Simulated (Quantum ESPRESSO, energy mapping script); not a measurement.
# TiBr2 monolayer: J from the energies of magnetic orders, part 2 of 2

How strongly do the moments of TiBr2 monolayer couple under PBE+U (3 eV), QE, GBRV? The plan is to run several orders and fit a Heisenberg model.

PBE with U = 3 eV on Ti d, ortho-atomic projectors; plane waves, U on orthogonalised atomic orbitals unless named otherwise, collinear spin, no spin–orbit coupling.

So far. Step 3 (Parallel start in cell A (6 atoms)): The run ends ferromagnetic.

**4. Order 2: compensated +−, cell A of 6 atoms**

Level of this step: PBE with U = 3 eV on Ti d, ortho-atomic projectors, GBRV potentials (Quantum ESPRESSO).

This order reverses 4 of the 6 neighbours at 3.63 Å and 4 of the 6 neighbours at 6.29 Å, counted for an average magnetic atom.

pw.in reads:

```
&control
  calculation = 'scf'
  prefix = 'pw'
  outdir = './tmp/'
  pseudo_dir = './pseudo/'
  verbosity = 'low'
/
&system
  ibrav = 0
  nat = 6
  ntyp = 3
  ecutwfc = 45
  ecutrho = 360
  nbnd = 38
  occupations = 'smearing'
  smearing = 'fd'
  degauss = 0.00367493
  nspin = 2
  starting_magnetization(1) = 0.0833
  starting_magnetization(2) = -0.0833
/
&electrons
  conv_thr = 1.5e-08
  electron_maxstep = 120
  mixing_beta = 0.3
  mixing_mode = 'plain'
/
ATOMIC_SPECIES
  Ti1 47.8670 Ti.upf
  Ti2 47.8670 Ti.upf
  Br 79.9040 Br.upf
CELL_PARAMETERS angstrom
  3.62899989 0.00000000 0.00000000
  -3.62899989 6.28561219 0.00000000
  0.00000000 0.00000000 18.24600000
ATOMIC_POSITIONS crystal
  Ti1 0.00000000 0.00000000 0.50000000
  Ti2 0.00000000 0.50000000 0.50000000
  Br 0.66666667 0.16666667 0.58895100
  Br 0.66666667 0.66666667 0.58895100
  Br 0.33333333 0.33333333 0.41104900
  Br 0.33333333 0.83333333 0.41104900
K_POINTS automatic
  12 6 1 0 0 0
HUBBARD {ortho-atomic}
U Ti1-3d 3
U Ti2-3d 3
```

The run is started by

```
OMP_NUM_THREADS=1 mpirun -n 4 pw.x -nk 4 -in pw.in > pw.out
```

Log:

```text
[banner, memory and clock lines left out]
Program PWSCF v.7.5 starts
[...]
unit-cell volume          =    2808.6577 (a.u.)^3
     number of atoms/cell      =            6
[...]
number of electrons       =        52.00
     number of Kohn-Sham states=           38
     kinetic-energy cutoff     =      45.0000  Ry
     charge density cutoff     =     360.0000  Ry
     scf convergence threshold =      1.5E-08
[...]
Exchange-correlation=  SLA  PW   PBX  PBC
[...]
Hubbard projectors: ortho-atomic
     Hubbard parameters of DFT+U (Dudarev formulation) in eV:
[...]
atomic species   magnetization
[...]
4 Sym. Ops., with inversion, found
[...]
number of k points=    25  Fermi-Dirac smearing, width (Ry)=  0.0037
[...]
Number of occupied Hubbard levels =    2.0000
     Atomic wfc used for Hubbard projectors are orthogonalized
[...]
iteration #  1     ecut=    45.00 Ry     beta= 0.30
[...]
Number of occupied Hubbard levels =    5.9185
[...]
total energy              =    -425.78979000 Ry
     estimated scf accuracy    <       1.01497868 Ry
     total magnetization       =    -0.00 Bohr mag/cell
     absolute magnetization    =     3.48 Bohr mag/cell
     iteration #  2     ecut=    45.00 Ry     beta= 0.30
[...]
total energy              =    -426.06170223 Ry
     estimated scf accuracy    <       0.15277145 Ry
     total magnetization       =     0.00 Bohr mag/cell
     absolute magnetization    =     3.47 Bohr mag/cell
     iteration #  3     ecut=    45.00 Ry     beta= 0.30
[...]
total energy              =    -426.09824126 Ry
     estimated scf accuracy    <       0.05973471 Ry
     total magnetization       =     0.00 Bohr mag/cell
     absolute magnetization    =     3.68 Bohr mag/cell
[...]
total energy              =    -426.15938259 Ry
[...]
iteration # 21     ecut=    45.00 Ry     beta= 0.30
[...]
total energy              =    -426.15938547 Ry
     estimated scf accuracy    <       0.00000006 Ry
     total magnetization       =     0.00 Bohr mag/cell
     absolute magnetization    =     3.97 Bohr mag/cell
     iteration # 22     ecut=    45.00 Ry     beta= 0.30
[...]
Magnetic moment per site  (integrated on atomic sphere of radius R)
     atom   1 (R=0.301)  charge= 10.0703  magn=  1.5512
     atom   2 (R=0.301)  charge= 10.0703  magn= -1.5512
[...]
occupation matrix ns (before diag.):
[...]
0.124 -0.000  0.382  0.585 -0.000
       0.000  0.403  0.000 -0.000  0.578
     Number of occupied Hubbard levels =    4.9719
 ------ SPIN UP ------------
          k = 0.0000 0.0000 0.0000 ( 14395 PWs)   bands (ev):
   -57.7085 -56.1540 -34.1662 -33.9907 -33.9102 -33.0130 -32.3513 -32.0557
   -16.8114 -16.3622 -16.0502 -16.0217  -6.4788  -6.0643  -5.7932  -4.3603
    -4.3103  -4.0100  -3.9692  -3.6542  -3.5732  -3.5545  -2.6889  -2.6725
[...]
3.5424   3.6861   3.8058   3.8427   3.9148   4.0864
          k = 0.0000 0.0962 0.0000 ( 14351 PWs)   bands (ev):
[...]
3.3919   3.6745   3.7826   3.9313   3.9787   4.3320
          k = 0.0000 0.1925 0.0000 ( 14308 PWs)   bands (ev):
[...]
3.3742   3.6399   3.7415   4.2618   4.3800   4.6124
          k = 0.0000-0.2887 0.0000 ( 14306 PWs)   bands (ev):
[...]
[... cut ...]
[...]
k = 0.4167-0.0481 0.0000 ( 14298 PWs)   bands (ev):
[...]
k =-0.5000-0.2887 0.0000 ( 14352 PWs)   bands (ev):
[...]
k =-0.5000-0.1925 0.0000 ( 14306 PWs)   bands (ev):
[...]
k =-0.5000-0.0962 0.0000 ( 14306 PWs)   bands (ev):
[...]
------ SPIN DOWN ----------
[...]
k = 0.0000-0.2887 0.0000 ( 14306 PWs)   bands (ev):
[...]
k = 0.2500-0.0481 0.0000 ( 14298 PWs)   bands (ev):
[...]
k = 0.3333-0.0962 0.0000 ( 14307 PWs)   bands (ev):
[...]
k = 0.3333-0.0000 0.0000 ( 14318 PWs)   bands (ev):
[...]
k = 0.4167 0.2406 0.0000 ( 14299 PWs)   bands (ev):
[...]
k = 0.4167 0.4330 0.0000 ( 14318 PWs)   bands (ev):
[...]
k = 0.4167-0.0481 0.0000 ( 14298 PWs)   bands (ev):
[...]
k =-0.5000-0.0962 0.0000 ( 14306 PWs)   bands (ev):
[...]
3.8896   3.9562   4.8424   5.0080   5.2495   5.2849
          k =-0.5000-0.5774 0.0000 ( 14286 PWs)   bands (ev):
[...]
-4.7693  -4.7673  -4.5086  -4.4950  -4.4227  -4.3104  -4.0945  -4.0663
    -1.0379  -0.9597   2.0486   2.5662   2.6318   2.8611   3.0596   3.3106
     3.8856   3.9489   5.1606   5.5973   5.7173   5.8336
     the Fermi energy is     0.1882 ev
!    total energy              =    -426.15938570 Ry
     estimated scf accuracy    <          9.8E-09 Ry
     smearing contrib. (-TS)   =      -0.00000000 Ry
     internal energy E=F+TS    =    -426.15938570 Ry
     The total energy is F=E-TS. E is the sum of the following terms:
     one-electron contribution =   -1474.28359436 Ry
     hartree contribution      =     740.74464310 Ry
     xc contribution           =    -141.22853342 Ry
     ewald contribution        =     448.46019366 Ry
     Hubbard energy            =       0.14790532 Ry
     total magnetization       =    -0.00 Bohr mag/cell
     absolute magnetization    =     3.97 Bohr mag/cell
     convergence has been achieved in  22 iterations
```

The job ended after 6.5 min (4 MPI ranks of Arm Neoverse V2, shared host; peak memory 2.5 GiB; 26 min of CPU time).

Spin moment in the sphere by atom:

```tsv
atom	spin moment in the sphere (μB)
Ti1	1.55
Ti2	-1.55
Br3	0.00
Br4	0.00
Br5	0.00
Br6	0.00
```

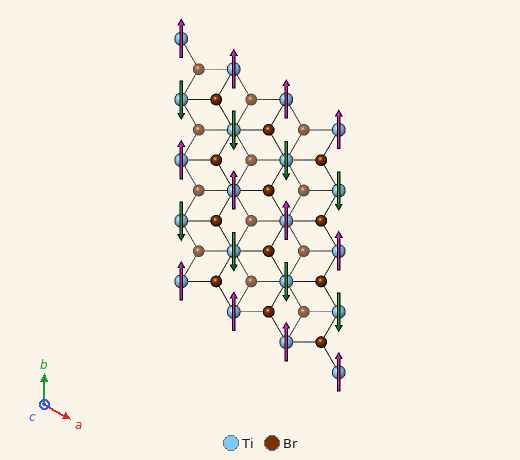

Spin moment in the sphere as arrows, the longest 1.55 μB. Up and down stand for the sign. Arrows give size and sign along the axis of quantisation, drawn up and down the page. The two directions have two colours. 3×2×1 cells are drawn. Some periodic images of atoms are drawn too.

The run ends antiferromagnetic, 61.19 meV a magnetic atom below the parallel order of its cell, a difference that unlike orbital or electronic states can set, not exchange alone.

**5. Run 3 (parallel; cell B, 9 atoms)**

The parallel order again, as the reference for this cell.

pw.in reads:

```
&control
  calculation = 'scf'
  prefix = 'pw'
  outdir = './tmp/'
  pseudo_dir = './pseudo/'
  verbosity = 'low'
/
&system
  ibrav = 0
  nat = 9
  ntyp = 2
  ecutwfc = 45
  ecutrho = 360
  nbnd = 57
  occupations = 'smearing'
  smearing = 'fd'
  degauss = 0.00367493
  nspin = 2
  starting_magnetization(1) = 0.0833
/
&electrons
  conv_thr = 2.2e-08
  electron_maxstep = 120
  mixing_beta = 0.3
  mixing_mode = 'plain'
/
ATOMIC_SPECIES
  Ti 47.8670 Ti.upf
  Br 79.9040 Br.upf
CELL_PARAMETERS angstrom
  3.62899989 0.00000000 0.00000000
  -5.44349983 9.42841828 0.00000000
  0.00000000 0.00000000 18.24600000
ATOMIC_POSITIONS crystal
  Ti 0.00000000 0.00000000 0.50000000
  Ti 0.00000000 0.33333333 0.50000000
  Ti 0.00000000 0.66666667 0.50000000
  Br 0.66666667 0.11111111 0.58895100
  Br 0.66666667 0.44444444 0.58895100
  Br 0.66666667 0.77777778 0.58895100
  Br 0.33333333 0.22222222 0.41104900
  Br 0.33333333 0.55555556 0.41104900
  Br 0.33333333 0.88888889 0.41104900
K_POINTS automatic
  12 4 1 0 0 0
HUBBARD {ortho-atomic}
U Ti-3d 3
```

Log:

```text
[banner, memory and clock lines left out]
Program PWSCF v.7.5 starts
[...]
unit-cell volume          =    4212.9865 (a.u.)^3
     number of atoms/cell      =            9
[...]
number of electrons       =        78.00
     number of Kohn-Sham states=           57
     kinetic-energy cutoff     =      45.0000  Ry
     charge density cutoff     =     360.0000  Ry
[...]
The total energy is F=E-TS. E is the sum of the following terms:
     one-electron contribution =   -2211.58923770 Ry
     hartree contribution      =    1111.35421119 Ry
     xc contribution           =    -211.89257326 Ry
     ewald contribution        =     672.69029099 Ry
     Hubbard energy            =       0.21172253 Ry
     total magnetization       =     6.00 Bohr mag/cell
     absolute magnetization    =     6.17 Bohr mag/cell
     convergence has been achieved in  15 iterations
[key lines of the parts left out:]
!    total energy              =    -639.22558625 Ry
the Fermi energy is     0.4076 ev
```

Run time: 7.7 min. Hardware: 4 MPI ranks; peak memory 3.8 GiB; 31 min of CPU time.

The run ends ferromagnetic. For each magnetic atom its energy differs from the parallel run of the first cell by 0.00 meV, an error that one common reference would have brought in.

**6. Run 4 (uncompensated ++−; cell B, 9 atoms)**

This order reverses 2.67 of the 6 neighbours at 3.63 Å and 4 of the 6 neighbours at 6.29 Å, counted for an average magnetic atom.

Changes to pw.in since step 5:

```diff
@@ -10,6 +10,6 @@
   nat = 9
-  ntyp = 2
+  ntyp = 3
   ecutwfc = 45
   ecutrho = 360
-  nbnd = 57
+  nbnd = 55
   occupations = 'smearing'
@@ -19,2 +19,3 @@
   starting_magnetization(1) = 0.0833
+  starting_magnetization(2) = -0.0833
 /
@@ -27,3 +28,4 @@
 ATOMIC_SPECIES
-  Ti 47.8670 Ti.upf
+  Ti1 47.8670 Ti.upf
+  Ti2 47.8670 Ti.upf
   Br 79.9040 Br.upf
@@ -34,5 +36,5 @@
 ATOMIC_POSITIONS crystal
-  Ti 0.00000000 0.00000000 0.50000000
-  Ti 0.00000000 0.33333333 0.50000000
-  Ti 0.00000000 0.66666667 0.50000000
+  Ti1 0.00000000 0.00000000 0.50000000
+  Ti1 0.00000000 0.33333333 0.50000000
+  Ti2 0.00000000 0.66666667 0.50000000
   Br 0.66666667 0.11111111 0.58895100
@@ -46,2 +48,3 @@
 HUBBARD {ortho-atomic}
-U Ti-3d 3
+U Ti1-3d 3
+U Ti2-3d 3
```

Log:

```text
[banner, memory and clock lines left out]
Program PWSCF v.7.5 starts
[...]
unit-cell volume          =    4212.9865 (a.u.)^3
     number of atoms/cell      =            9
[...]
number of electrons       =        78.00
     number of Kohn-Sham states=           55
     kinetic-energy cutoff     =      45.0000  Ry
     charge density cutoff     =     360.0000  Ry
[...]
The total energy is F=E-TS. E is the sum of the following terms:
     one-electron contribution =   -2211.48299936 Ry
     hartree contribution      =    1111.19831446 Ry
     xc contribution           =    -211.85892495 Ry
     ewald contribution        =     672.69029099 Ry
     Hubbard energy            =       0.21871175 Ry
     total magnetization       =     2.00 Bohr mag/cell
     absolute magnetization    =     6.01 Bohr mag/cell
     convergence has been achieved in  26 iterations
[key lines of the parts left out:]
!    total energy              =    -639.23460711 Ry
the Fermi energy is     0.3119 ev
```

It took 13 min on 4 MPI ranks; peak memory 3.8 GiB.

The run ends ferrimagnetic, 40.91 meV a magnetic atom below the parallel order of its cell, a difference that unlike orbital or electronic states can set, not exchange alone.

**7. Parallel start in cell C (9 atoms)**

A new cell needs its own zero of energy.

This run holds the same structure in another cell (a 3.629 → 6.286 Å, γ 120.0 → 30.0°).

pw.in reads:

```
&control
  calculation = 'scf'
  prefix = 'pw'
  outdir = './tmp/'
  pseudo_dir = './pseudo/'
  verbosity = 'low'
/
&system
  ibrav = 0
  nat = 9
  ntyp = 2
  ecutwfc = 45
  ecutrho = 360
  nbnd = 57
  occupations = 'smearing'
  smearing = 'fd'
  degauss = 0.00367493
  nspin = 2
  starting_magnetization(1) = 0.0833
/
&electrons
  conv_thr = 2.2e-08
  electron_maxstep = 120
  mixing_beta = 0.3
  mixing_mode = 'plain'
/
ATOMIC_SPECIES
  Ti 47.8670 Ti.upf
  Br 79.9040 Br.upf
CELL_PARAMETERS angstrom
  0.00000000 6.28561219 0.00000000
  -5.44349983 9.42841828 0.00000000
  0.00000000 0.00000000 18.24600000
ATOMIC_POSITIONS crystal
  Ti 0.00000000 0.00000000 0.50000000
  Ti 0.00000000 0.33333333 0.50000000
  Ti 0.00000000 0.66666667 0.50000000
  Br 0.66666667 0.66666667 0.58895100
  Br 0.66666667 0.00000000 0.58895100
  Br 0.66666667 0.33333333 0.58895100
  Br 0.33333333 0.00000000 0.41104900
  Br 0.33333333 0.33333333 0.41104900
  Br 0.33333333 0.66666667 0.41104900
K_POINTS automatic
  11 11 1 0 0 0
HUBBARD {ortho-atomic}
U Ti-3d 3
```

Log:

```text
[banner, memory and clock lines left out]
Program PWSCF v.7.5 starts
[...]
unit-cell volume          =    4212.9865 (a.u.)^3
     number of atoms/cell      =            9
[...]
number of electrons       =        78.00
     number of Kohn-Sham states=           57
     kinetic-energy cutoff     =      45.0000  Ry
     charge density cutoff     =     360.0000  Ry
[...]
The total energy is F=E-TS. E is the sum of the following terms:
     one-electron contribution =   -2211.59037919 Ry
     hartree contribution      =    1111.35543894 Ry
     xc contribution           =    -211.89265999 Ry
     ewald contribution        =     672.69029135 Ry
     Hubbard energy            =       0.21172291 Ry
     total magnetization       =     6.00 Bohr mag/cell
     absolute magnetization    =     6.17 Bohr mag/cell
     convergence has been achieved in  15 iterations
[key lines of the parts left out:]
!    total energy              =    -639.22558599 Ry
the Fermi energy is     0.4075 ev
```

Run time: 9.9 min. Hardware: 4 MPI ranks; peak memory 4.1 GiB.

The run ends ferromagnetic. For each magnetic atom its energy differs from the parallel run of the first cell by 0.00 meV, an error that one common reference would have brought in.

**8. Run 6 (uncompensated ++−; cell C, 9 atoms)**

This order reverses 4 of the 6 neighbours at 3.63 Å and 0 of the 6 neighbours at 6.29 Å, counted for an average magnetic atom.

Changes to pw.in since step 7:

```diff
@@ -10,6 +10,6 @@
   nat = 9
-  ntyp = 2
+  ntyp = 3
   ecutwfc = 45
   ecutrho = 360
-  nbnd = 57
+  nbnd = 55
   occupations = 'smearing'
@@ -19,2 +19,3 @@
   starting_magnetization(1) = 0.0833
+  starting_magnetization(2) = -0.0833
 /
@@ -27,3 +28,4 @@
 ATOMIC_SPECIES
-  Ti 47.8670 Ti.upf
+  Ti1 47.8670 Ti.upf
+  Ti2 47.8670 Ti.upf
   Br 79.9040 Br.upf
@@ -34,5 +36,5 @@
 ATOMIC_POSITIONS crystal
-  Ti 0.00000000 0.00000000 0.50000000
-  Ti 0.00000000 0.33333333 0.50000000
-  Ti 0.00000000 0.66666667 0.50000000
+  Ti1 0.00000000 0.00000000 0.50000000
+  Ti1 0.00000000 0.33333333 0.50000000
+  Ti2 0.00000000 0.66666667 0.50000000
   Br 0.66666667 0.66666667 0.58895100
@@ -46,2 +48,3 @@
 HUBBARD {ortho-atomic}
-U Ti-3d 3
+U Ti1-3d 3
+U Ti2-3d 3
```

Log:

```text
[banner, memory and clock lines left out]
Program PWSCF v.7.5 starts
[...]
unit-cell volume          =    4212.9865 (a.u.)^3
     number of atoms/cell      =            9
[...]
number of electrons       =        78.00
     number of Kohn-Sham states=           55
     kinetic-energy cutoff     =      45.0000  Ry
     charge density cutoff     =     360.0000  Ry
[...]
The total energy is F=E-TS. E is the sum of the following terms:
     one-electron contribution =   -2210.96868177 Ry
     hartree contribution      =    1110.40071512 Ry
     xc contribution           =    -211.61642102 Ry
     ewald contribution        =     672.69029135 Ry
     Hubbard energy            =       0.40683446 Ry
     total magnetization       =     1.67 Bohr mag/cell
     absolute magnetization    =     5.89 Bohr mag/cell
     convergence has been achieved in  27 iterations
[key lines of the parts left out:]
!    total energy              =    -639.09756296 Ry
the Fermi energy is    -0.2283 ev
```

It took 16 min on 4 MPI ranks; peak memory 4.4 GiB; 64 min of CPU time.

The run ends ferrimagnetic, 603.97 meV a magnetic atom above the parallel order of its cell, a difference that unlike orbital or electronic states can set, not exchange alone (energies taken at zero occupation width, not the printed F).

**9. Parallel start in cell D (12 atoms)**

The parallel order again, as the reference for this cell.

pw.in reads:

```
&control
  calculation = 'scf'
  prefix = 'pw'
  outdir = './tmp/'
  pseudo_dir = './pseudo/'
  verbosity = 'low'
/
&system
  ibrav = 0
  nat = 12
  ntyp = 2
  ecutwfc = 45
  ecutrho = 360
  nbnd = 74
  occupations = 'smearing'
  smearing = 'fd'
  degauss = 0.00367493
  nspin = 2
  starting_magnetization(1) = 0.0833
/
&electrons
  conv_thr = 3.0e-08
  electron_maxstep = 120
  mixing_beta = 0.3
  mixing_mode = 'plain'
/
ATOMIC_SPECIES
  Ti 47.8670 Ti.upf
  Br 79.9040 Br.upf
CELL_PARAMETERS angstrom
  0.00000000 6.28561219 0.00000000
  -7.25799978 12.57122438 0.00000000
  0.00000000 0.00000000 18.24600000
ATOMIC_POSITIONS crystal
  Ti 0.00000000 0.00000000 0.50000000
  Ti 0.00000000 0.25000000 0.50000000
  Ti 0.00000000 0.50000000 0.50000000
  Ti 0.00000000 0.75000000 0.50000000
  Br 0.66666667 0.75000000 0.58895100
  Br 0.66666667 0.00000000 0.58895100
  Br 0.66666667 0.25000000 0.58895100
  Br 0.66666667 0.50000000 0.58895100
  Br 0.33333333 0.00000000 0.41104900
  Br 0.33333333 0.25000000 0.41104900
  Br 0.33333333 0.50000000 0.41104900
  Br 0.33333333 0.75000000 0.41104900
K_POINTS automatic
  12 6 1 0 0 0
HUBBARD {ortho-atomic}
U Ti-3d 3
```

Log:

```text
Program PWSCF v.7.5 starts
[...]
unit-cell volume          =    5617.3153 (a.u.)^3
     number of atoms/cell      =           12
[...]
number of electrons       =       104.00
     number of Kohn-Sham states=           74
     kinetic-energy cutoff     =      45.0000  Ry
     charge density cutoff     =     360.0000  Ry
     scf convergence threshold =      3.0E-08
[...]
Exchange-correlation=  SLA  PW   PBX  PBC
[...]
total energy              =    -852.30059318 Ry
     estimated scf accuracy    <       0.00033782 Ry
     total magnetization       =     8.00 Bohr mag/cell
     absolute magnetization    =     8.23 Bohr mag/cell
     iteration # 11     ecut=    45.00 Ry     beta= 0.30
[...]
total energy              =    -852.30069368 Ry
     estimated scf accuracy    <       0.00005815 Ry
     total magnetization       =     8.00 Bohr mag/cell
     absolute magnetization    =     8.23 Bohr mag/cell
     iteration # 12     ecut=    45.00 Ry     beta= 0.30
```

Run time: 27 min. Hardware: 4 MPI ranks; peak memory 6.7 GiB.

The run was stopped unfinished when the time set aside for it ran out, so what it printed is not taken as a result.

**10. Mapping onto a Heisenberg model**

Each energy difference is a sum of couplings weighted by the pairs that the order reverses. A few near shells are fitted to the differences by least squares. Energies are those extrapolated to zero occupation width, not the free energies F.

The orders that converged (zero: parallel moments in the same cell):

```tsv
order	atoms	energy (meV a magnetic atom)	moments (μB)	moments kept as typed	opposed neighbours at 3.63, 6.29 Å
parallel in cell A	6	0.00	1.59	yes	0, 0
compensated +− in cell A	6	-61.19	1.55	yes	4, 4
parallel in cell B	9	0.00	1.59	yes	0, 0
uncompensated ++− in cell B	9	-40.91	1.55 to 1.57	yes	2.67, 4
parallel in cell C	9	0.00	1.59	yes	0, 0
uncompensated ++− in cell C	9	603.97	1.46 to 1.58	yes	4, 0
```

Couplings from the energies, with E = −Σ J e·e over ordered pairs:

```tsv
pair	distance (Å)	neighbours	J (meV)
Ti–Ti	3.63	6	71.1
Ti–Ti	6.29	6	-65.7
```

**11. Results**

```
couplings : not to be trusted
```

What this shows: The warning signs here (some orders are gapless and others have a gap; open shells started apart) can come from unlike orbital states, and these open shells were not started from one set of occupation matrices, so the fitted couplings are not taken as the crystal's.

[Logs and program files are shortened in this print: banners, set-up blocks, solver, clock and traceback lines can be left out without a mark of their own.]

[Logs are printed without paths, hosts, clocks, repeated set-up lines and the standing remarks that a program may print on its own settings, such as how far it seeks lower states.]

[Hosts, paths, dates, database ids (printed as entryN), source tags and the programs' standing remarks are cut or masked in the printed files.]

[Where a cell is said to come from a database of computed structures, the database is the Materials Project.]
